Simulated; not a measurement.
# Bands of GaN along high-symmetry lines

A single layer of GaN with a hexagonal cell, flat; a = 3.154 Å in the plane. These bands were computed with LDA (a plane-wave cutoff of 420 eV and 9 × 9 × 1 k-points). Dots are the computed points. Zero is the top of the valence band.

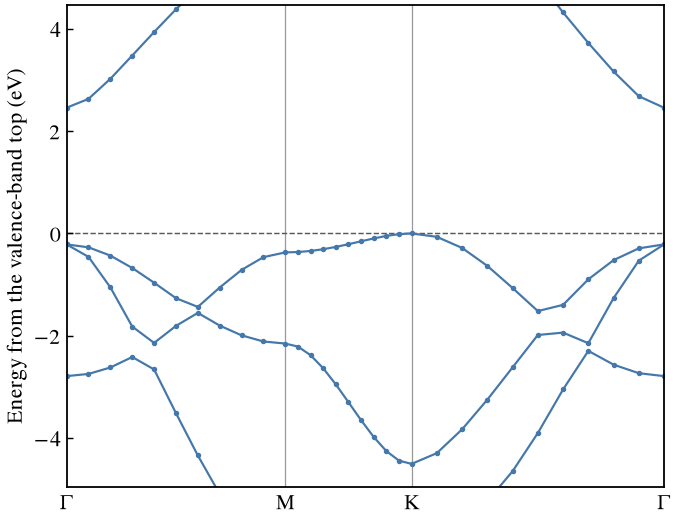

**Where on the path does the valence band peak?** At K.

**Where does the lowest empty state lie?** At Γ.

**Is the gap on this path direct, and how large is it?** Indirect, 2.46 eV; the smallest vertical gap is 2.67 eV.

LDA as a rule gives too small a gap, so the measured one is probably larger.

The run (SCF and bands, LDA, GaN, 2 atoms, k-mesh 9×9×1, cutoff 420 eV) took 1.1 s on 4 threads of Intel Xeon 6975P-C (Granite Rapids), shared host.
